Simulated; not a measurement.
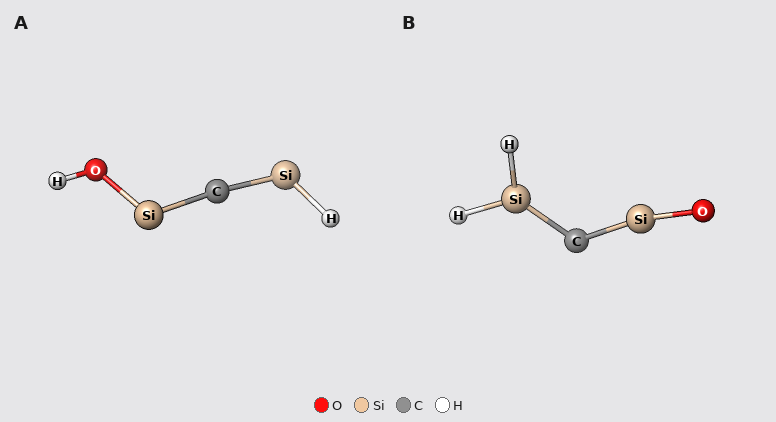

2 stationary structures of one formula. Geometries: PBE0-D4/def2-TZVP. Electronic energies: B3LYP-D4/def2-TZVPP, without zero-point energy. No frequency run is at hand to confirm each as a minimum.

> Which structure is the most stable?

B is lowest (Cs); A lies 8.3 kcal/mol above it (Cs).

Time and hardware: two timed runs behind this (B3LYP-D4/def2-TZVPP; inputs of 6 atoms) took 2.5 s of wall time each, on 2 threads of Arm Neoverse V2. The hosts were shared, and the program was a development build.
